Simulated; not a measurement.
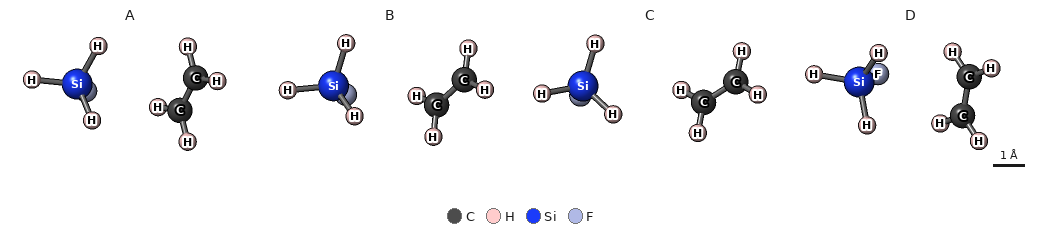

4 geometries from one relaxation of C$_{2}$H$_{7}$FSi (coarse preliminary run), in shuffled order. The picture is a ball-and-stick view, seen face on.

Theory: RKS PBE-D4/def2-SVP. Settings: force threshold 0.03 eV/Å; at most 250 steps.

Question: Put them in the order of the run, from the start to the converged end.

Answer: C, B, A, D. They are steps 0, 5, 14, 29, at +6.87 kcal/mol, +1.06 kcal/mol, +0.41 kcal/mol relative to the last. After 27 accepted moves (29 points after the start) the energy has fallen by 6.87 kcal/mol. The largest force component goes from 1.3 to 0.028 eV/Å. The line search rejected the trial steps at points 12, 18 of the run, counted from 0. The forces were under the threshold at step 19 (counted from 0), but the run went on from there. An H atom moves most after the best rigid fit: 1.64 Å. By element the largest moves are H 1.64 Å, F 1.43 Å, C 0.89 Å, Si 0.55 Å. Some distances before and after: H–Si 1.454 → 1.501 Å, F–Si 1.608 → 1.646 Å, C–C 1.317 → 1.342 Å, C–H 1.078 → 1.102 Å. Bond angles that change, for instance: F–Si–H 105.0° → 109.0°, H–Si–H 113.7° → 110.2°, F–Si–H 104.8° → 107.4°.

Limits of the set-up: the start holds two separate molecules, 2.9 Å apart at their closest, whose relative position is a soft coordinate.

Timing: the run behind this (11 atoms in its input) needed 16 s of wall time on 4 threads of Intel Xeon 6975P-C. The command was `dft run in.yaml --threads 4 --pin off --events-out ev --progress --plain --max-ram 9574MiB`. The host was shared, so the time is rough. The program was a development build.
